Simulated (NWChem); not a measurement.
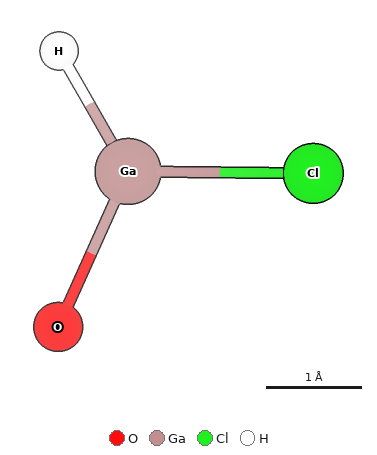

Figure 1. The structure (ball-and-stick view, seen at a tilt). Sticks mark near contacts. Bond lengths as drawn: Cl–Ga 2.13 Å, Ga–H 1.54 Å and Ga–O 1.80 Å.

**Run report: GaHClO (charge −1), single-point calculation (part 1 of 4)**

GaHClO, charge −1, computed with B3LYP/6-31G*, RKS (NWChem 7.3.0).

The geometry is that of the parent species in another charge or spin state. The geometry comes from this level: PBE0-D4/def2-TZVP.

## Input
```
echo
start geom
memory stack 880 mb heap 220 mb global 1100 mb
charge -1

geometry units angstrom noautosym nocenter noautoz
O     -1.739800    -0.117700    -0.212200
Ga     0.030900     0.144300    -0.061200
Cl     1.050700    -1.557300     0.708800
H      0.713700     1.470500    -0.455700
end

basis
* library 6-31G*
end

dft
xc b3lyp
grid xfine
convergence energy 1e-08
iterations 100
mulliken
end

task dft
```

Run on 1 thread of AMD EPYC (Zen 5), 32 GiB of memory available, shared host.

Launched with:
```bash
nwchem geom.nw > geom.out
```

## Log
```
============================== echo of input deck ==============================
echo
start geom
memory stack 880 mb heap 220 mb global 1100 mb
charge -1

geometry units angstrom noautosym nocenter noautoz
O     -1.739800    -0.117700    -0.212200
Ga     0.030900     0.144300    -0.061200
Cl     1.050700    -1.557300     0.708800
H      0.713700     1.470500    -0.455700
end

basis
* library 6-31G*
end

dft
xc b3lyp
grid xfine
convergence energy 1e-08
iterations 100
mulliken
end

task dft
================================================================================

             Northwest Computational Chemistry Package (NWChem) 7.3.0
             --------------------------------------------------------

           Job information
           ---------------

    nwchem branch   = 7.3.0
    use scalapack   = T
    input           = geom.nw
    prefix          = geom.
    data base       = ./geom.db
    status          = startup
    nproc           =        1

           Memory information
           ------------------

    heap     =     28835836 doubles =      220.0 Mbytes
    stack    =    115343361 doubles =      880.0 Mbytes
    global   =    144179200 doubles =     1100.0 Mbytes (distinct from heap & stack)
    total    =    288358397 doubles =     2200.0 Mbytes
    verify   = yes
    hardfail = no

           Directory information
           ---------------------

  0 permanent = .
  0 scratch   = .

                                NWChem Input Module
                                -------------------

 Scaling coordinates for geometry "geometry" by  1.889725989
 (inverse scale =  0.529177249)

                             Geometry "geometry" -> ""
                             -------------------------

 Output coordinates in angstroms (scale by  1.889725989 to convert to a.u.)

  No.       Tag          Charge          X              Y              Z
 ---- ---------------- ---------- -------------- -------------- --------------
    1 O                    8.0000    -1.73980000    -0.11770000    -0.21220000
    2 Ga                  31.0000     0.03090000     0.14430000    -0.06120000
    3 Cl                  17.0000     1.05070000    -1.55730000     0.70880000
    4 H                    1.0000     0.71370000     1.47050000    -0.45570000

      Atomic Mass
      -----------

      O                 15.994910
      Ga                68.925700
      Cl                34.968850
      H                  1.007825

 Effective nuclear repulsion energy (a.u.)     240.9364723620

            Nuclear Dipole moment (a.u.)
            ----------------------------
        X                 Y               Z
 ---------------- ---------------- ----------------
    10.6110003985   -40.5760074542    15.1161071553

            XYZ format geometry
            -------------------
     4
 geometry
 O                    -1.73980000    -0.11770000    -0.21220000
 Ga                    0.03090000     0.14430000    -0.06120000
 Cl                    1.05070000    -1.55730000     0.70880000
 H                     0.71370000     1.47050000    -0.45570000

 ==============================================================================
                                internuclear distances
 ------------------------------------------------------------------------------
       center one      |      center two      | atomic units |  angstroms
 ------------------------------------------------------------------------------
    2 Ga               |   1 O                |     3.39458  |     1.79634
    3 Cl               |   2 Ga               |     4.02131  |     2.12799
    4 H                |   2 Ga               |     2.91573  |     1.54294
 ------------------------------------------------------------------------------
                         number of included internuclear distances:          3
 ==============================================================================

 ==============================================================================
                                 internuclear angles
 ------------------------------------------------------------------------------
        center 1       |       center 2       |       center 3       |  degrees
 ------------------------------------------------------------------------------
    1 O                |   2 Ga               |   3 Cl               |   112.72
    1 O                |   2 Ga               |   4 H                |   122.69
    3 Cl               |   2 Ga               |   4 H                |   124.59
 ------------------------------------------------------------------------------
                            number of included internuclear angles:          3
 ==============================================================================

 Summary of "ao basis" -> "" (cartesian)
 ------------------------------------------------------------------------------
       Tag                 Description            Shells   Functions and Types
 ---------------- ------------------------------  ------  ---------------------
 *                           6-31G*                   on all atoms

                                 NWChem DFT Module
                                 -----------------

                      Basis "ao basis" -> "ao basis" (cartesian)
                      -----
  [basis functions not shown]

 Summary of "ao basis" -> "ao basis" (cartesian)
 ------------------------------------------------------------------------------
       Tag                 Description            Shells   Functions and Types
 ---------------- ------------------------------  ------  ---------------------
 O                           6-31G*                  6       15   3s2p1d
 Ga                          6-31G*                 12       35   5s4p3d
 Cl                          6-31G*                  8       19   4s3p1d
 H                           6-31G*                  2        2   2s

 Summary of "ao basis" -> "ao basis" (cartesian)
 ------------------------------------------------------------------------------
       Tag                 Description            Shells   Functions and Types
 ---------------- ------------------------------  ------  ---------------------
 O                           6-31G*                  6       15   3s2p1d
 Ga                          6-31G*                 12       35   5s4p3d
 Cl                          6-31G*                  8       19   4s3p1d
 H                           6-31G*                  2        2   2s

  Caching 1-el integrals
  itol2e modified to match energy
  convergence criterion.
  tol_rho modified to match energy
  convergence criterion.

            General Information
            -------------------
          SCF calculation type: DFT
          Wavefunction type:  closed shell.
          No. of atoms     :     4
          No. of electrons :    58
           Alpha electrons :    29
            Beta electrons :    29
          Charge           :    -1
          Spin multiplicity:     1
          Use of symmetry is: off; symmetry adaption is: off
          Maximum number of iterations: 100
          AO basis - number of functions:    71
                     number of shells:    28
          Convergence on energy requested:  1.00D-08
          Convergence on density requested:  1.00D-05
          Convergence on gradient requested:  5.00D-04

              XC Information
              --------------
                         B3LYP Method XC Potential
                     Hartree-Fock (Exact) Exchange  0.200
                        Slater Exchange Functional  0.800 local
                    Becke 1988 Exchange Functional  0.720 non-local
              Lee-Yang-Parr Correlation Functional  0.810
                  VWN I RPA Correlation Functional  0.190 local

             Grid Information
             ----------------
          Grid used for XC integration:  xfine
          Radial quadrature: Mura-Knowles
          Angular quadrature: Lebedev.
          Tag              B.-S. Rad. Rad. Pts. Rad. Cut. Ang. Pts.
          ---              ---------- --------- --------- ---------
          O                   0.60      100          10.0      1454
          Ga                  1.30      160           9.0      1454
          Cl                  1.00      125          10.0      1454
          H                   0.35      100          10.0      1202
          Grid pruning is: on
          Number of quadrature shells:   485
          Spatial weights used:  Erf1

          Convergence Information
          -----------------------
          Convergence aids based upon iterative change in
          total energy or number of iterations.
          Levelshifting, if invoked, occurs when the
          HOMO/LUMO gap drops below (HL_TOL):  1.00D-02
          DIIS, if invoked, will attempt to extrapolate
          using up to (NFOCK): 10 stored Fock matrices.

                    Damping( 0%)  Levelshifting(0.5)       DIIS
                  --------------- ------------------- ---------------
          dE  on:    start            ASAP                start
          dE off:    2 iters        100 iters           100 iters

      Screening Tolerance Information
      -------------------------------
          Density screening/tol_rho:  1.00D-11
          AO Gaussian exp screening on grid/accAOfunc:  18
          CD Gaussian exp screening on grid/accCDfunc:  20
          XC Gaussian exp screening on grid/accXCfunc:  20
          Schwarz screening/accCoul:  1.00D-09

      Superposition of Atomic Density Guess
      -------------------------------------

 Sum of atomic energies:       -2457.64856580

 Renormalizing density from      57.00 to     58

      Non-variational initial energy
      ------------------------------

 Total energy =   -2483.601879
 1-e energy   =   -3971.626941
 2-e energy   =    1247.088589
 HOMO         =      -0.078171
 LUMO         =       0.255936

   Time after variat. SCF:      0.4

     ---------------------------------------------
      Total Density - Mulliken Population Analysis
     ---------------------------------------------

    Atom       Charge   Shell Charges
 -----------   ------   -------------------------------------------------------
    1 O    8     9.59   2.00  0.95  3.16  0.97  2.49  0.04
    2 Ga  31    29.64   2.00  1.99  6.00  2.00  5.95  0.81  0.57  0.20  0.20  6.19  3.40  0.33
    3 Cl  17    17.56   2.00  1.99  5.97  1.22  3.34  0.65  2.33  0.06
    4 H    1     1.20   0.45  0.75
   Time prior to 1st pass:      0.4

 Grid_pts file          = ./geom.gridpts.0
 Record size in doubles =  12289        No. of grid_pts per rec  =   3070
 Max. records in memory =    254        Max. recs in file   = *********

 Grid integrated density:      57.999995612065
 Requested integration accuracy:   0.10E-07

           Memory utilization after 1st SCF pass:
           Heap Space remaining (MW):        0.00                  56
          Stack Space remaining (MW):      115.34           115342844

   convergence    iter        energy       DeltaE   RMS-Dens  Diis-err    time
 ---------------- ----- ----------------- --------- --------- ---------  ------
 d= 0,ls=0.0,diis     1  -2460.1597502953 -2.70D+03  1.01D-01  9.88D+00     1.3
 Grid integrated density:      57.999997527704
 Requested integration accuracy:   0.10E-07
 d= 0,ls=0.0,diis     2  -2454.3801230096  5.78D+00  9.30D-02  3.72D+01     2.2
 Grid integrated density:      57.999996617606
 Requested integration accuracy:   0.10E-07
 d= 0,ls=0.0,diis     3  -2459.8225814540 -5.44D+00  1.48D-02  7.96D+00     3.0
 Grid integrated density:      57.999996241198
 Requested integration accuracy:   0.10E-07
 d= 0,ls=0.0,diis     4  -2460.5803477203 -7.58D-01  1.19D-02  9.94D-01     3.9
 Grid integrated density:      57.999996036739
 Requested integration accuracy:   0.10E-07
 d= 0,ls=0.0,diis     5  -2460.7224888126 -1.42D-01  2.65D-03  1.88D-02     4.8
 Grid integrated density:      57.999996006174
 Requested integration accuracy:   0.10E-07
  Resetting Diis
 d= 0,ls=0.0,diis     6  -2460.7229865187 -4.98D-04  1.24D-03  1.22D-02     5.7
 d= 0,ls=0.0,diis     7  -2460.7241891993 -1.20D-03  2.47D-03  2.98D-03     6.6
 d= 0,ls=0.0,diis     8  -2460.7192897925  4.90D-03  1.84D-03  4.64D-02     7.5
 d= 0,ls=0.0,diis     9  -2460.7245693526 -5.28D-03  1.19D-04  9.51D-05     8.4
 d= 0,ls=0.0,diis    10  -2460.7245814193 -1.21D-05  3.08D-05  9.19D-06     9.4
 d= 0,ls=0.0,diis    11  -2460.7245824491 -1.03D-06  8.50D-06  6.01D-07    10.3
 d= 0,ls=0.0,diis    12  -2460.7245825136 -6.45D-08  3.37D-06  2.25D-08    11.2
 d= 0,ls=0.0,diis    13  -2460.7245825168 -3.16D-09  6.44D-07  2.39D-09    12.1

         Total DFT energy =    -2460.724582516802
      One electron energy =    -3916.598714821352
           Coulomb energy =     1327.455196938830
    Exchange-Corr. energy =     -112.517536996263
 Nuclear repulsion energy =      240.936472361983

 Numeric. integr. density =       58.000000060478

     Total iterative time =     11.7s

                       DFT Final Molecular Orbital Analysis
                       ------------------------------------

 Vector    1  Occ=2.000000D+00  E=-3.723605D+02
              MO Center=  3.1D-02,  1.4D-01, -6.1D-02, r^2= 9.2D-04
   Bfn.  Coefficient  Atom+Function         Bfn.  Coefficient  Atom+Function
  ----- ------------  ---------------      ----- ------------  ---------------
    16      0.995907  2 Ga s

 Vector    2  Occ=2.000000D+00  E=-1.013401D+02
              MO Center=  1.1D+00, -1.6D+00,  7.1D-01, r^2= 3.1D-03
   Bfn.  Coefficient  Atom+Function         Bfn.  Coefficient  Atom+Function
  ----- ------------  ---------------      ----- ------------  ---------------
    51      0.995997  3 Cl s

 Vector    3  Occ=2.000000D+00  E=-4.574500D+01
              MO Center=  3.1D-02,  1.4D-01, -6.1D-02, r^2= 1.6D-02
   Bfn.  Coefficient  Atom+Function         Bfn.  Coefficient  Atom+Function
  ----- ------------  ---------------      ----- ------------  ---------------
    17      1.032214  2 Ga s                 16      0.308902  2 Ga s

 Vector    4  Occ=2.000000D+00  E=-4.050256D+01
              MO Center=  3.1D-02,  1.4D-01, -6.1D-02, r^2= 1.3D-02
   Bfn.  Coefficient  Atom+Function         Bfn.  Coefficient  Atom+Function
  ----- ------------  ---------------      ----- ------------  ---------------
    20      0.927029  2 Ga pz                19      0.342171  2 Ga py
    18     -0.129489  2 Ga px

 Vector    5  Occ=2.000000D+00  E=-4.049934D+01
              MO Center=  3.1D-02,  1.4D-01, -6.1D-02, r^2= 1.3D-02
   Bfn.  Coefficient  Atom+Function         Bfn.  Coefficient  Atom+Function
  ----- ------------  ---------------      ----- ------------  ---------------
    19      0.886886  2 Ga py                20     -0.365155  2 Ga pz
    18     -0.270624  2 Ga px

 Vector    6  Occ=2.000000D+00  E=-4.049782D+01
              MO Center=  3.1D-02,  1.4D-01, -6.1D-02, r^2= 1.3D-02
   Bfn.  Coefficient  Atom+Function         Bfn.  Coefficient  Atom+Function
  ----- ------------  ---------------      ----- ------------  ---------------
    18      0.950329  2 Ga px                19      0.299194  2 Ga py

 Vector    7  Occ=2.000000D+00  E=-1.886599D+01
              MO Center= -1.7D+00, -1.2D-01, -2.1D-01, r^2= 1.5D-02
   Bfn.  Coefficient  Atom+Function         Bfn.  Coefficient  Atom+Function
  ----- ------------  ---------------      ----- ------------  ---------------
     1      0.992923  1 O  s                  2      0.025759  1 O  s

 Vector    8  Occ=2.000000D+00  E=-9.258663D+00
              MO Center=  1.1D+00, -1.6D+00,  7.1D-01, r^2= 6.6D-02
   Bfn.  Coefficient  Atom+Function         Bfn.  Coefficient  Atom+Function
  ----- ------------  ---------------      ----- ------------  ---------------
    52      1.022355  3 Cl s                 51     -0.284630  3 Cl s
    56      0.075174  3 Cl s
```

Time and hardware: the NWChem run behind this (4 atoms in its input) took 13 s of wall time on one thread of AMD EPYC 9R45 (Zen 5). The machine was shared with other jobs.
